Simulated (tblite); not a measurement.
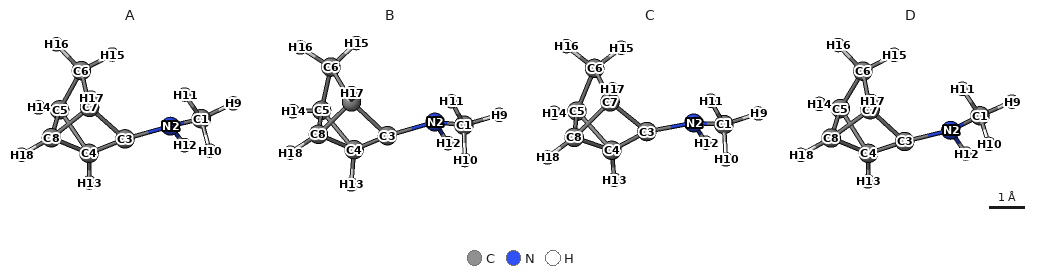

4 geometries from one relaxation of C7H10N (multiplicity 2), in shuffled order. The picture is a ball-and-stick view, seen at a tilt.

The calculation used tblite, GFN2-xTB geometry optimisation, gas phase. 

> Order the frames from highest to lowest energy.

B, C, A, D. They are steps 0, 17, 44, 98, at +124.0 kJ/mol, +6.86 kJ/mol, +1.54 kJ/mol relative to the last. The energy falls by 124.0 kJ/mol in 98 geometry steps. H15 moves most after the best rigid fit: 0.65 Å. By element the largest moves are H 0.65 Å, C 0.40 Å, N 0.27 Å. Among the contacts that change: C7–C8 1.448 → 1.557 Å, N2–C3 1.464 → 1.398 Å, C6–C7 1.596 → 1.549 Å, C4–C5 1.510 → 1.549 Å. Bond angles that change, for instance: C3–C7–C6 116.2° → 103.1°, C8–C4–H13 116.7° → 129.0°, C8–C5–H14 119.9° → 128.7°.

The GFN2-xTB geometry optimisation behind this (18 atoms in its input) needed 0.44 s on one thread of Arm Neoverse V2, with a peak memory of 0.18 GiB. The host was shared with other jobs.
